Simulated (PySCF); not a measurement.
# Run report: C$_{4}$H$_{12}$Si, excited-state calculation

C$_{4}$H$_{12}$Si (diethylsilane), SMILES CC[SiH2]CC, computed with TDDFT PBE0/def2-SVPD, vertical, gas phase, core orbitals frozen in the response (PySCF 2.14.0).

The geometry comes from this level: GFN2-xTB. It belongs to a series of runs on one base structure; here: PBE0/def2-SVPD; 1 states; grid level 3; damp 0.1.

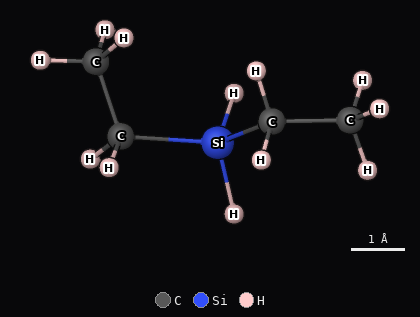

**Figure 1.** The structure (ball-and-stick view, seen at a tilt).

Input
```
{"job": {"kind": "uv", "xc": "PBE0", "basis": "def2-SVPD", "nstates": 1, "ntriplets": 5, "tda": false, "grid": 3, "scf": {"damp": 0.1}}, "charge": 0, "multiplicity": 1}
C      2.663497     0.103818    -0.166206
C      1.265956     0.338751     0.394375
Si    -0.007196    -0.932622    -0.230792
C     -1.739838    -0.477733     0.418968
C     -2.317260     0.776569    -0.228985
H      2.657579     0.180534    -1.250855
H      3.369817     0.835854     0.223087
H      3.020037    -0.888675     0.098977
H      0.949835     1.350939     0.134567
H      1.313490     0.302916     1.484975
H      0.363725    -2.270609     0.252748
H     -0.028178    -0.943253    -1.700547
H     -2.420752    -1.311073     0.241682
H     -1.707398    -0.334699     1.500426
H     -3.309403     0.996891     0.163438
H     -1.681207     1.638661    -0.039986
H     -2.399702     0.645760    -1.305782
```

The first line tells a small driver script what to run in PySCF; the rest is the geometry in Å.

Run as:
```bash
OMP_NUM_THREADS=1 python <driver script> task.json out
```

The program's output
```
final grid: 193352 points
cycle   1  E = -448.5802044730  dE =  4.232e-02  |g| = 4.165e-01  |ddm| = 4.857e+00
cycle   2  E = -448.5654672089  dE =  1.474e-02  |g| = 4.813e-01  |ddm| = 1.147e+00
cycle   3  E = -448.6284358323  dE = -6.297e-02  |g| = 2.458e-02  |ddm| = 5.587e-01
cycle   4  E = -448.6285834711  dE = -1.476e-04  |g| = 1.088e-02  |ddm| = 6.703e-02
cycle   5  E = -448.6286134924  dE = -3.002e-05  |g| = 3.510e-03  |ddm| = 2.150e-02
cycle   6  E = -448.6286165216  dE = -3.029e-06  |g| = 3.606e-04  |ddm| = 5.423e-03
cycle   7  E = -448.6286165593  dE = -3.767e-08  |g| = 7.977e-05  |ddm| = 1.014e-03
cycle   8  E = -448.6286165612  dE = -1.927e-09  |g| = 1.531e-05  |ddm| = 2.227e-04
cycle   9  E = -448.6286165612  dE = -6.150e-11  |g| = 5.834e-06  |ddm| = 3.799e-05
converged SCF energy = -448.6286165612

Static polarisability (au): isotropic 77.367, principal 68.656 73.580 89.864

Singlet excitations
state   eV       nm        f      main configurations
  1   7.5056    165.2   0.00570   H->L 0.95

Triplet excitations (Tamm-Dancoff, eV): 7.2295 7.3272 7.7614 7.8007 8.1225
```

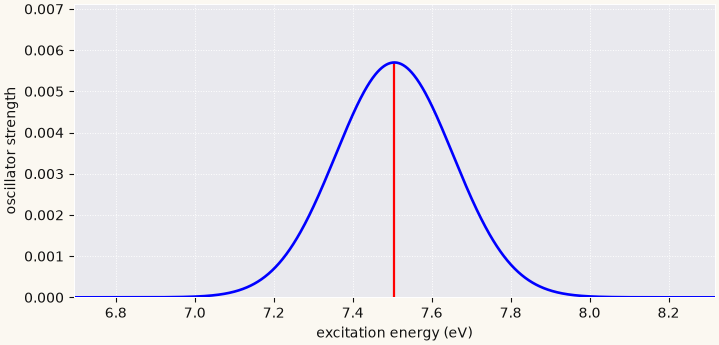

**Figure 2.** Computed excitations as sticks (degenerate states added up, dark ones marked on the axis), with a Gaussian envelope of 0.35 eV full width at half maximum, scaled to the tallest. Of the 1 states the lowest lies at 7.51 eV (f = 0.006); the strongest line is at 7.51 eV, or 165 nm (f = 0.006).

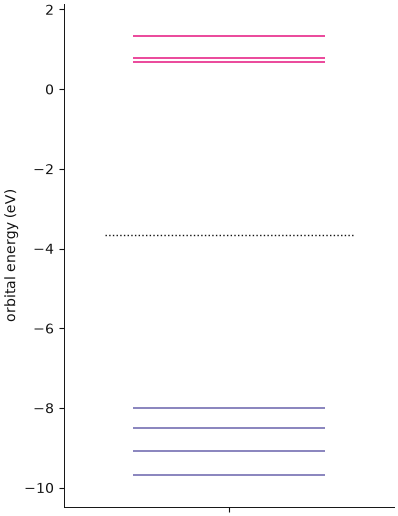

**Figure 3.** Orbital energies near the frontier; the dotted line parts filled from empty levels, and levels within 0.02 eV of each other stand side by side. Highest filled −8.00 eV, lowest empty 0.68 eV, 8.68 eV apart.

Results in brief

```csv
quantity,value
outcome,converged
total energy,−448.628617 hartree
HOMO,−8.00 eV
LUMO,0.68 eV
dipole moment,0.68 D
mean polarisability,77.37 a.u.
lowest singlet excitation,7.51 eV
hardware,"1 CPU thread, shared host"
wall time,85 s
peak memory,0.78 GiB
```

Settings chosen away from the usual ones: PBE0/def2-SVPD; 1 states; grid level 3; damp 0.1.
